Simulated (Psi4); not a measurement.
# Run report: CH$_{2}$NOSn, single-point calculation (part 1 of 2)

CH$_{2}$NOSn, multiplicity 2, computed with PBE0/def2-TZVP, UKS, dispersion D4, core potentials def2 (Psi4 1.11).

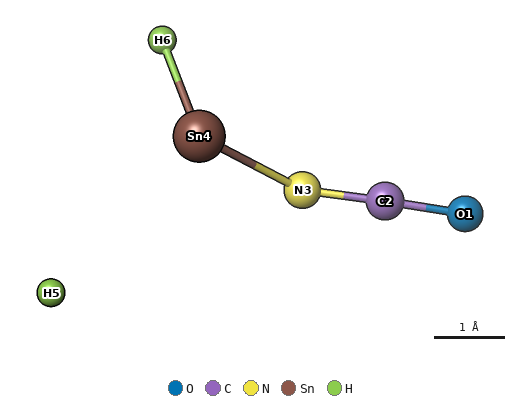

Figure 1. The input geometry (ball-and-stick view, seen at a tilt; atoms are numbered from 1 in the order of the input). Sticks mark near contacts. Bond lengths as drawn: C–N 1.20 Å, C–O 1.17 Å, H–Sn 1.72 Å and N–Sn 2.03 Å.

## Input file (input.in)
```
memory 1.6 GB

molecule {
  0 2
  O      1.095166    -2.747978     2.361433
  C      0.594266    -1.819478     1.858733
  N      0.133466    -0.835478     1.349733
  Sn    -1.543634    -0.091778     0.484433
  H     -0.474600     1.299100    -2.067100
  H     -2.138234     1.040822     1.636633
  symmetry c1
}

set {
  reference uks
}

set reference uhf
set stability_analysis follow
set max_attempts 5
energy("scf/def2-TZVP")
set reference uks
set stability_analysis none
set guess read
set guess_mix false

E, wfn = energy("pbe0-d4/def2-TZVP", return_wfn=True)
```

Run on 1 thread of Intel Xeon @ 2.50GHz (Skylake/Cascade Lake), 189 GiB of memory available, shared host.

Launched with:
```bash
psi4 -i input.in -o input.out -n 1
```

## Output
```
Psi4 1.11 release

   => Loading Basis Set <=

    Name: DEF2-TZVP
    Role: ORBITAL
    Keyword: BASIS

    !!!  WARNING: ECP capability is in beta. Please check occupations closely.  !!!

         ---------------------------------------------------------
                                   SCF
                              UHF Reference
                        1 Threads,   1525 MiB Core
         ---------------------------------------------------------

  ==> Geometry <==

    Molecular point group: c1
    Full point group: C1

    Geometry (in Angstrom), charge = 0, multiplicity = 2:

       Center              X                  Y                   Z               Mass
    ------------   -----------------  -----------------  -----------------  -----------------
         O            2.078604704695    -2.222508210879     1.527914568476    15.994914619570
         C            1.577704704695    -1.294008210879     1.025214568476    12.000000000000
         N            1.116904704695    -0.310008210879     0.516214568476    14.003074004430
         SN          -0.560195295305     0.433691789121    -0.349085431524   119.902201630000
         H            0.508838704695     1.824569789121    -2.900618431524     1.007825032230
         H           -1.154795295305     1.566291789121     0.803114568476     1.007825032230

  Running in c1 symmetry.

  Rotational constants: A =      1.07169  B =      0.04805  C =      0.04718 [cm^-1]
  Rotational constants: A =  32128.35985  B =   1440.62922  C =   1414.33237 [MHz]
  Nuclear repulsion =  153.673606339649353

  Charge       = 0
  Multiplicity = 2
  Electrons    = 45
  Nalpha       = 23
  Nbeta        = 22

  ==> Algorithm <==

  SCF Algorithm Type is DF.
  DIIS enabled.
  MOM disabled.
  Fractional occupation disabled.
  Guess Type is SAD.
  Energy threshold   = 1.00e-06
  Density threshold  = 1.00e-06
  Integral threshold = 1.00e-12

  ==> Primary Basis <==

  Basis Set: DEF2-TZVP
    Blend: DEF2-TZVP
    Number of shells: 57
    Number of basis functions: 155
    Number of Cartesian functions: 179
    Spherical Harmonics?: true
    Max angular momentum: 3

  Core potential: DEF2-TZVP
    Number of shells: 4
    Number of ECP primitives: 18
    Number of ECP core electrons: 28
    Max angular momentum: 3

   => Loading Basis Set <=

    Name: (DEF2-TZVP AUX)
    Role: JKFIT
    Keyword: DF_BASIS_SCF

  ==> Integral Setup <==

  DFHelper Memory: AOs need 0.089 GiB; user supplied 1.118 GiB.
  SCF_SUBTYPE=INCORE selected. In-core MEM_DF algorithm will be used.
  Using in-core AOs.

  ==> MemDFJK: Density-Fitted J/K Matrices <==

    J tasked:                   Yes
    K tasked:                   Yes
    wK tasked:                   No
    Memory [MiB]:              1144
    Algorithm:                 Core
    Schwarz Cutoff:           1E-12
    Mask sparsity (%):       6.5182
    Fitting Condition:        1E-10

   => Auxiliary Basis Set <=

  Basis Set: (DEF2-TZVP AUX)
    Blend: DEF2-UNIVERSAL-JKFIT
    Number of shells: 133
    Number of basis functions: 483
    Number of Cartesian functions: 624
    Spherical Harmonics?: true
    Max angular momentum: 5

  Minimum eigenvalue in the overlap matrix is 1.8493697546E-04.
  Reciprocal condition number of the overlap matrix is 3.0578981259E-05.
    Using symmetric orthogonalization.

  ==> Pre-Iterations <==

  SCF Guess: Superposition of Atomic Densities via on-the-fly atomic UHF (no occupation information).

 WARNING: Atomic UHF is not converging! Try casting from a smaller basis or call Rob at CCMST.
   -------------------------
    Irrep   Nso     Nmo
   -------------------------
     A        155     155
   -------------------------
    Total     155     155
   -------------------------

  ==> Iterations <==

                           Total Energy        Delta E     RMS |[F,P]|

   @DF-UHF iter SAD:  -379.43147695713787   -3.79431e+02   0.00000e+00
   @DF-UHF iter   1:  -381.46618665710872   -2.03471e+00   4.39271e-03 DIIS/ADIIS
   @DF-UHF iter   2:  -381.59775082839269   -1.31564e-01   3.01724e-03 DIIS/ADIIS
   @DF-UHF iter   3:  -381.68631658088583   -8.85658e-02   5.21697e-04 DIIS/ADIIS
   @DF-UHF iter   4:  -381.69520766266044   -8.89108e-03   2.88749e-04 DIIS/ADIIS
   @DF-UHF iter   5:  -381.69959763945087   -4.38998e-03   1.27875e-04 DIIS/ADIIS
   @DF-UHF iter   6:  -381.70064607236259   -1.04843e-03   6.01532e-05 DIIS
   @DF-UHF iter   7:  -381.70084644566037   -2.00373e-04   2.82290e-05 DIIS
   @DF-UHF iter   8:  -381.70092923896249   -8.27933e-05   2.08198e-05 DIIS
   @DF-UHF iter   9:  -381.70100981142878   -8.05725e-05   1.59154e-05 DIIS
   @DF-UHF iter  10:  -381.70108135908691   -7.15477e-05   1.11351e-05 DIIS
   @DF-UHF iter  11:  -381.70112756114270   -4.62021e-05   4.99867e-06 DIIS
   @DF-UHF iter  12:  -381.70113383638477   -6.27524e-06   2.61344e-06 DIIS
   @DF-UHF iter  13:  -381.70113487905201   -1.04267e-06   1.33956e-06 DIIS
   @DF-UHF iter  14:  -381.70113518250037   -3.03448e-07   4.71280e-07 DIIS
  Energy and wave function converged.

    Wavefunction stable under totally symmetric rotations.
    Lowest totally symmetric eigenvalue: 0.046510
    Lowest UHF->UHF stability eigenvalues:
       A 0.046510

    Stability analysis over.

  ==> Post-Iterations <==

   @Spin Contamination Metric:   2.167928075E-01
   @S^2 Expected:                7.500000000E-01
   @S^2 Observed:                9.667928075E-01
   @S   Expected:                5.000000000E-01
   @S   Observed:                5.000000000E-01

    Orbital Energies [Eh]
    ---------------------

    Alpha Occupied:

       1A    -20.589949     2A    -15.565913     3A    -11.380766
       4A     -5.889883     5A     -4.083212     6A     -4.076299
       7A     -4.072327     8A     -1.446801     9A     -1.355353
      10A     -1.347350    11A     -1.343546    12A     -1.342143
      13A     -1.335631    14A     -1.222022    15A     -0.749421
      16A     -0.699880    17A     -0.633402    18A     -0.630200
      19A     -0.549652    20A     -0.513163    21A     -0.454237
      22A     -0.434296    23A     -0.339075

    Alpha Virtual:

      24A      0.004021    25A      0.069260    26A      0.116886
      27A      0.159552    28A      0.173521    29A      0.186119
      30A      0.211925    31A      0.223512    32A      0.248647
      33A      0.277130    34A      0.294758    35A      0.301692
      36A      0.314574    37A      0.338498    38A      0.368101
      39A      0.386931    40A      0.410139    41A      0.443670
      42A      0.475809    43A      0.520669    44A      0.564548
      45A      0.593017    46A      0.616416    47A      0.635278
      48A      0.708233    49A      0.745654    50A      0.754053
      51A      0.763680    52A      0.807146    53A      0.854906
      54A      0.866503    55A      0.877708    56A      0.882858
      57A      0.901440    58A      0.910170    59A      0.924658
      60A      0.999013    61A      1.023556    62A      1.087150
      63A      1.119097    64A      1.198494    65A      1.248442
      66A      1.253597    67A      1.289307    68A      1.313114
      69A      1.324505    70A      1.347540    71A      1.372033
      72A      1.482822    73A      1.541138    74A      1.545072
      75A      1.596088    76A      1.597274    77A      1.605951
      78A      1.686920    79A      1.707393    80A      1.746872
      81A      1.763151    82A      1.863647    83A      1.874310
      84A      1.940200    85A      1.972748    86A      1.982097
      87A      2.002969    88A      2.125674    89A      2.302466
      90A      2.306969    91A      2.406872    92A      2.448232
      93A      2.526514    94A      2.563171    95A      2.566203
      96A      2.592369    97A      2.607373    98A      2.624879
      99A      2.664124   100A      2.714944   101A      2.731440
     102A      2.797458   103A      2.836336   104A      2.894586
     105A      2.895656   106A      2.978950   107A      3.052718
     108A      3.165563   109A      3.206154   110A      3.232927
     111A      3.244867   112A      3.250801   113A      3.281572
     114A      3.415082   115A      3.517755   116A      3.564104
     117A      3.667685   118A      3.861761   119A      3.935089
     120A      3.998987   121A      4.082218   122A      4.326446
     123A      4.332699   124A      4.746574   125A      4.801563
     126A      4.835030   127A      5.052573   128A      5.073328
     129A      5.126166   130A      5.447265   131A      5.497271
     132A      5.592499   133A      5.592510   134A      5.822736
     135A      5.929653   136A      5.975854   137A      6.101785
     138A      6.105460   139A      6.268525   140A      6.827740
     141A      6.829173   142A      7.032346   143A      7.060543
     144A      7.367740   145A      7.370190   146A      7.632775
     147A      7.780291   148A     24.913077   149A     33.674323
     150A     36.875558   151A     37.368589   152A     37.476807
     153A     37.695655   154A     45.734005   155A    114.046263

    Beta Occupied:

       1A    -20.589551     2A    -15.566060     3A    -11.380853
       4A     -5.889620     5A     -4.082950     6A     -4.076319
       7A     -4.072132     8A     -1.446055     9A     -1.355187
      10A     -1.347106    11A     -1.343490    12A     -1.341818
      13A     -1.335482    14A     -1.220881    15A     -0.749868
      16A     -0.699534    17A     -0.633653    18A     -0.627510
      19A     -0.545271    20A     -0.447770    21A     -0.437418
      22A     -0.341234

    Beta Virtual:

      23A     -0.017416    24A      0.063235    25A      0.070386
      26A      0.121283    27A      0.162926    28A      0.176501
      29A      0.181837    30A      0.218867    31A      0.229423
      32A      0.246954    33A      0.284293    34A      0.293238
      35A      0.310248    36A      0.313173    37A      0.350765
      38A      0.373971    39A      0.403102    40A      0.444655
      41A      0.473986    42A      0.508633    43A      0.521007
      44A      0.565815    45A      0.593569    46A      0.617659
      47A      0.634640    48A      0.709854    49A      0.745611
      50A      0.753641    51A      0.765016    52A      0.805973
      53A      0.858291    54A      0.867131    55A      0.880258
      56A      0.885931    57A      0.906484    58A      0.912341
      59A      0.927444    60A      0.995486    61A      1.023793
      62A      1.091452    63A      1.119953    64A      1.200392
      65A      1.249485    66A      1.255947    67A      1.291554
      68A      1.311251    69A      1.329775    70A      1.351143
      71A      1.376686    72A      1.486402    73A      1.544218
      74A      1.546570    75A      1.597688    76A      1.681248
      77A      1.691165    78A      1.723785    79A      1.739701
      80A      1.760451    81A      1.843229    82A      1.870612
      83A      1.875021    84A      1.941616    85A      1.973505
      86A      1.982264    87A      2.003552    88A      2.126783
      89A      2.302996    90A      2.307159    91A      2.407185
      92A      2.450634    93A      2.556328    94A      2.564392
      95A      2.584715    96A      2.592576    97A      2.615547
      98A      2.657876    99A      2.671611   100A      2.718594
     101A      2.731975   102A      2.797225   103A      2.836869
     104A      2.894813   105A      2.895892   106A      2.979508
     107A      3.053378   108A      3.165782   109A      3.206813
     110A      3.232978   111A      3.245209   112A      3.250730
     113A      3.282546   114A      3.415370   115A      3.517493
     116A      3.564830   117A      3.667863   118A      3.862482
     119A      3.935172   120A      3.998702   121A      4.082760
     122A      4.326663   123A      4.332937   124A      4.746703
     125A      4.801785   126A      4.835229   127A      5.052918
     128A      5.073942   129A      5.125931   130A      5.446644
     131A      5.497280   132A      5.592968   133A      5.592979
     134A      5.822448   135A      5.930429   136A      5.976004
     137A      6.102063   138A      6.105738   139A      6.268380
     140A      6.828618   141A      6.830046   142A      7.032261
     143A      7.061115   144A      7.367635   145A      7.371033
     146A      7.632968   147A      7.780424   148A     24.912997
     149A     33.674037   150A     36.875662   151A     37.368672
     152A     37.476922   153A     37.695756   154A     45.734214
     155A    114.046273

    Final Occupation by Irrep:
              A
    DOCC [    22 ]
    SOCC [     1 ]
    NA   [    23 ]
    NB   [    22 ]

  @DF-UHF Final Energy:  -381.70113518250037

   => Energetics <=

    Nuclear Repulsion Energy =            153.6736063396493535
    One-Electron Energy =                -911.1654488298397609
    Two-Electron Energy =                 375.7907073076900133
    Total Energy =                       -381.7011351825003658

  UHF NO Occupations:
  HONO-2 :   21  A 1.9993723
  HONO-1 :   22  A 1.8860352
  HONO-0 :   23  A 1.0000000
  LUNO+0 :   24  A 0.1139648
  LUNO+1 :   25  A 0.0006277
  LUNO+2 :   26  A 0.0001515
  LUNO+3 :   27  A 0.0000416

Computation Completed

Properties will be evaluated at   0.000000,   0.000000,   0.000000 [a0]

Properties computed using the SCF density matrix

 Multipole Moments:

 ------------------------------------------------------------------------------------
     Multipole            Electronic (a.u.)      Nuclear  (a.u.)        Total (a.u.)
 ------------------------------------------------------------------------------------

 L = 1.  Multiply by 2.5417464519 to convert [e a0] to [Debye]
 Dipole X            :        -40.5860581           39.5768096           -1.0092485
 Dipole Y            :         28.6579620          -27.9341045            0.7238575
 Dipole Z            :        -23.6500240           23.0749215           -0.5751026
 Magnitude           :                                                    1.3686838

 ------------------------------------------------------------------------------------

	total time  =         13 seconds =       0.22 minutes

   => Loading Basis Set <=

    Name: DEF2-TZVP
    Role: ORBITAL
    Keyword: BASIS

    !!!  WARNING: ECP capability is in beta. Please check occupations closely.  !!!

   => PBE0-D4(BJ,EEQ)ATM: Empirical Dispersion <=

        a1 =       0.400856
        a2 =       5.029288
       alp =      16.000000
        s6 =       1.000000
        s8 =       1.200655
        s9 =       1.000000
        ga =       3.000000
        gc =       2.000000
        wf =       6.000000
```

Timing: the Psi4 run behind this (6 atoms in its input) needed 42 s on one thread of Intel Xeon at 2.5 GHz (Skylake/Cascade Lake). The machine was shared with other jobs.
